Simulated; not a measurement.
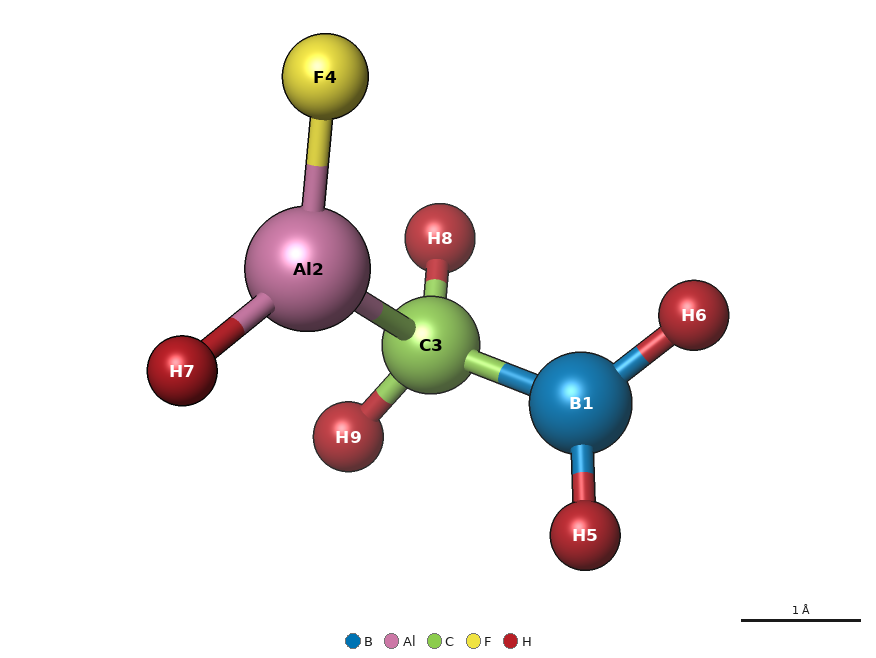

Orthographic view with a scale bar. The geometry was computed by an optimisation with PBE-D4/def2-SVP. No frequency run is at hand to confirm it as a minimum.

Write Cartesian coordinates in Å in the frame of the picture: x to the right, y up, z towards the viewer, origin at the mean of the atomic positions.

```xyz
9
CH5AlBF
B    1.25  -0.60  -0.15
Al  -1.05   0.54   0.71
C   -0.01  -0.11  -0.85
F   -0.90   2.16   1.14
H    1.29  -1.71   0.35
H    2.20   0.14   0.01
H   -2.11  -0.32   1.53
H    0.06   0.79  -1.49
H   -0.71  -0.88  -1.24
```

Cost: a run of the calculation behind this (9 atoms in its input) needed 37 s on 2 threads of Arm Neoverse V2. The host was shared, and the program was a development build.
